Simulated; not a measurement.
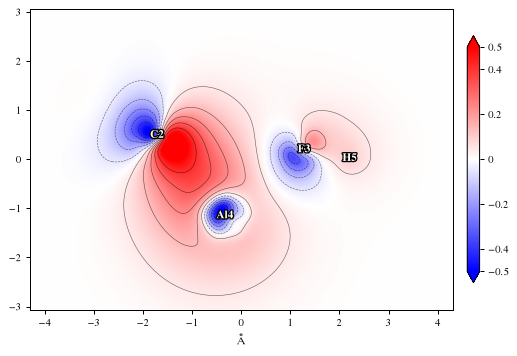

CH$_{2}$AlF$_{2}$ (charge +1). The HOMO−1 on the plane of atoms Al4, F3 and H5 (values in Å⁻³ᐟ²; the overall sign is arbitrary).

Geometry: PBE0-D4/def2-TZVP.

Level of theory: RKS PBE0-D4/def2-TZVPP.

```xyz
6

F     1.5635   -1.3817    0.7930
C     0.8842   -0.8709   -0.1651
F    -0.8696    1.5394    0.1882
Al   -1.2063   -0.5341    0.1206
H    -1.4852    2.2363    0.2958
H     1.2532   -1.2999   -1.1167
```

Where does this orbital lie, and at what energy?

It lies mainly on C2 (about 35 %), Al4 (about 25 %), F1 (about 25 %) and H6 (about 10 %). Its energy is −15.12 eV.

Time and hardware: the PBE0-D4/def2-TZVPP run behind this (6 atoms in its input) needed 2.2 s of wall time on 2 threads of Intel Xeon Platinum 8488C. The host was shared, and the program was a development build.
